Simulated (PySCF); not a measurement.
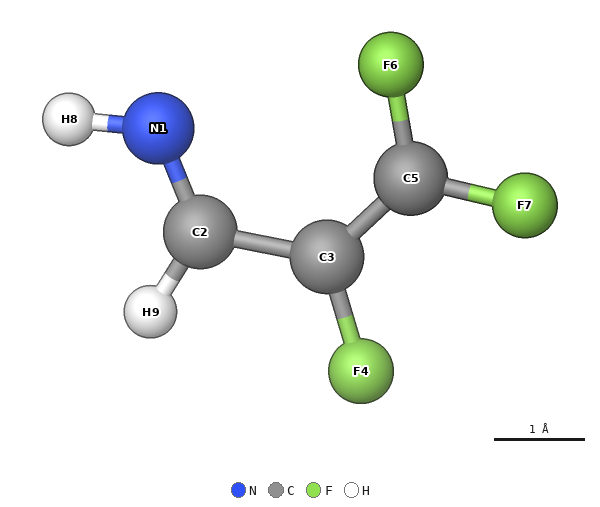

**Figure 1.** The structure as given in the input (ball-and-stick view, seen at a tilt; atoms are numbered from 1 in the order of the input). Bond lengths as drawn: C–C 1.34 to 1.45 Å, C–F 1.31 to 1.35 Å, C–H 1.10 Å, C–N 1.26 Å and H–N 1.02 Å.

# Run report: C$_{3}$H$_{2}$F$_{3}$N, excited-state calculation

- system: C$_{3}$H$_{2}$F$_{3}$N
- method: TDDFT PBE0/6-31G, vertical, gas phase, core orbitals frozen in the response (PySCF 2.14.0)

The geometry comes from this level: GFN2-xTB. It belongs to a series of runs on one base structure; here: PBE0/6-31G; 6 states; guess huckel; conv 1e-11.

The program's output:
```
final grid: 90176 points
cycle   1  E = -461.9030924778  dE =  4.496e+00  |g| = 5.209e+00  |ddm| = 8.926e+00
cycle   2  E = -446.6891358965  dE =  1.521e+01  |g| = 6.245e+00  |ddm| = 2.325e+01
cycle   3  E = -462.8284387419  dE = -1.614e+01  |g| = 4.078e+00  |ddm| = 2.307e+01
cycle   4  E = -468.9552488947  dE = -6.127e+00  |g| = 7.968e-01  |ddm| = 5.423e+00
cycle   5  E = -468.9066306797  dE =  4.862e-02  |g| = 8.762e-01  |ddm| = 2.020e+00
cycle   6  E = -469.1085206324  dE = -2.019e-01  |g| = 1.758e-01  |ddm| = 1.053e+00
cycle   7  E = -469.1153020939  dE = -6.781e-03  |g| = 6.395e-02  |ddm| = 2.326e-01
cycle   8  E = -469.1162183570  dE = -9.163e-04  |g| = 2.646e-02  |ddm| = 7.989e-02
cycle   9  E = -469.1163422617  dE = -1.239e-04  |g| = 3.356e-03  |ddm| = 2.246e-02
cycle  10  E = -469.1163446603  dE = -2.399e-06  |g| = 2.151e-03  |ddm| = 4.397e-03
cycle  11  E = -469.1163456756  dE = -1.015e-06  |g| = 1.058e-03  |ddm| = 3.845e-03
cycle  12  E = -469.1163458870  dE = -2.114e-07  |g| = 2.289e-04  |ddm| = 1.019e-03
cycle  13  E = -469.1163458971  dE = -1.020e-08  |g| = 9.088e-05  |ddm| = 3.112e-04
cycle  14  E = -469.1163458987  dE = -1.574e-09  |g| = 1.155e-05  |ddm| = 1.061e-04
cycle  15  E = -469.1163458987  dE = -2.547e-11  |g| = 7.452e-06  |ddm| = 2.278e-05
cycle  16  E = -469.1163458988  dE = -7.049e-12  |g| = 3.480e-06  |ddm| = 1.174e-05
cycle  17  E = -469.1163458988  dE = -5.457e-12  |g| = 5.510e-07  |ddm| = 4.782e-06
converged SCF energy = -469.1163458988

Static polarisability (au): isotropic 36.672, principal 14.988 41.447 53.580

Singlet excitations
state   eV       nm        f      main configurations
  1   4.4379    279.4   0.00437   H-1->L 0.99
  2   5.6835    218.1   0.27818   H->L 0.96
  3   7.1486    173.4   0.00393   H->L+1 0.95
  4   7.8635    157.7   0.00300   H-1->L+1 0.93
  5   8.1656    151.8   0.08642   H-2->L 0.67, H->L+2 0.23
  6   8.2426    150.4   0.00002   H-1->L+2 0.81, H-3->L 0.17
```

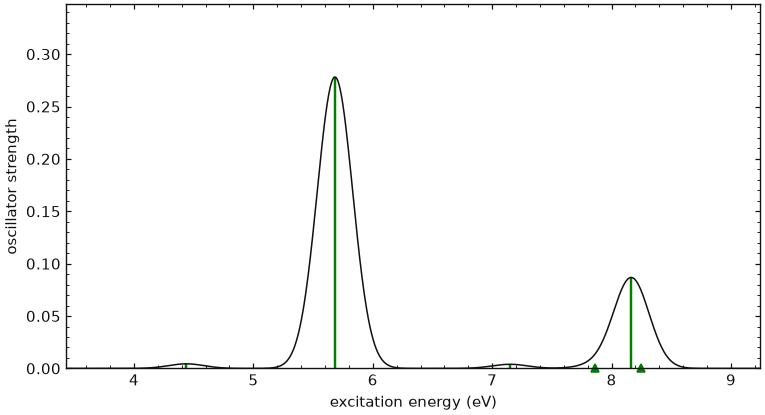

**Figure 2.** Computed excitations as sticks (degenerate states added up, dark ones marked on the axis), with a Gaussian envelope of 0.35 eV full width at half maximum, scaled to the tallest. Of the 6 states the lowest lies at 4.44 eV (f = 0.004); the strongest line is at 5.68 eV, or 218 nm (f = 0.278).

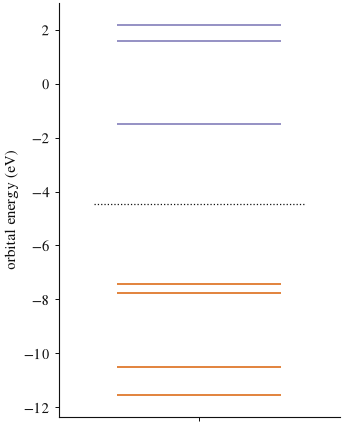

**Figure 3.** Orbital energies near the frontier; the dotted line parts filled from empty levels, and levels within 0.02 eV of each other stand side by side. Highest filled −7.41 eV, lowest empty −1.50 eV, 5.91 eV apart.

This output came from the following input.

The input:
```
{"job": {"kind": "uv", "xc": "PBE0", "basis": "6-31G", "nstates": 6, "ntriplets": 0, "tda": false, "scf": {"guess": "huckel", "conv": 1e-11}}, "charge": 0, "multiplicity": 1}
N      1.430750     0.890594    -0.209725
C      0.870649    -0.179375    -0.560609
C     -0.458436    -0.522289    -0.078266
F     -0.950380    -1.693923    -0.525580
C     -1.220369     0.202153     0.750463
F     -0.874794     1.358138     1.264590
F     -2.424241    -0.152227     1.161286
H      2.357412     1.046113    -0.595882
H      1.282970    -0.943190    -1.231456
```

The first line tells a small driver script what to run in PySCF; the rest is the geometry in Å.

Run as:
```bash
OMP_NUM_THREADS=1 python <driver script> task.json out
```

Summary:

| quantity | value |
| --- | --- |
| outcome | converged |
| total energy | −469.116346 hartree |
| HOMO | −7.41 eV |
| LUMO | −1.50 eV |
| dipole moment | 2.48 D |
| mean polarisability | 36.67 a.u. |
| lowest excitation | 4.44 eV |
| hardware | 1 CPU thread, shared host |
| wall time | 5.2 s |
| peak memory | 0.42 GiB |

Settings chosen away from the usual ones: PBE0/6-31G; 6 states; guess huckel; conv 1e-11.

Hardware used: one thread of Arm Neoverse V1. The machine was shared with other jobs.
